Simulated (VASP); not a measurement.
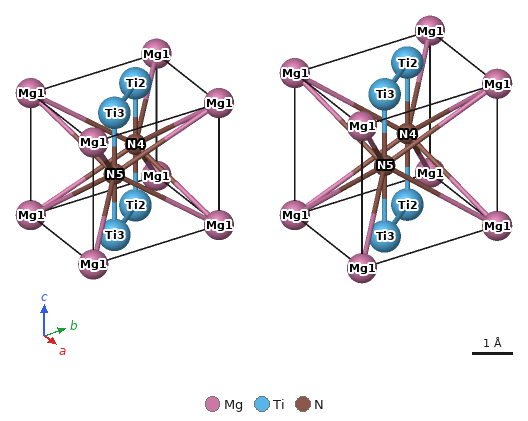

Two geometries of crystalline MgTi2N2 (a generated structure, set up in P6/mmm), drawn at one scale. One is the start of a relaxation, the other its converged end. A ball-and-stick model of the cell of the calculation, seen slightly off an axis.

Level of theory: Kohn-Sham DFT of a periodic cell, PBE, VASP PAW PBE potentials, recommended (VASP 6.6.1). Set-up: plane-wave cutoff 520 eV; k-point mesh 3 × 3 × 4; occupations gaussian; smearing width 0.15 eV; no spin polarisation.

Which geometry has the lower energy?

The right one is the relaxed one. The run lets cell and atoms move. The energy falls by 905 meV per atom in 18 geometry steps. All forces vanish by symmetry, so only the cell relaxes. The pressure goes from 58.31 to 0.23 GPa. The atoms keep their places relative to the cell (all moves are under 0.005 Å). Cell: a = b 4.908 → 5.280 Å (+7.6 %), c 3.247 → 3.780 Å (+16.4 %). Volume +34.7 %. Near-neighbour distances that change, for instance: Mg1–N4 3.266 → 3.587 Å, Ti2–N4 1.624 → 1.890 Å, Ti2–Ti3 2.834 → 3.048 Å, Mg1–Ti2 2.834 → 3.048 Å. The space group stays P6/mmm (No. 191). At step 1 the optimiser overshot: the energy rose above the start, and later steps came back. The volume changes by over a tenth within one run on a fixed set of plane waves, so the end point should be relaxed again from the new cell.

Limits of the set-up: without a dispersion correction the spacing of layers or molecules that only dispersion holds together is unreliable.

Cost: the PBE cell relaxation behind this (5 atoms in its input) needed 5.2 min (wall time) on one MPI rank of Intel Xeon Platinum 8488C (Sapphire Rapids). Command: `mpirun -np 1 vasp_std > vasp.out`. The host was shared, so the time is rough.
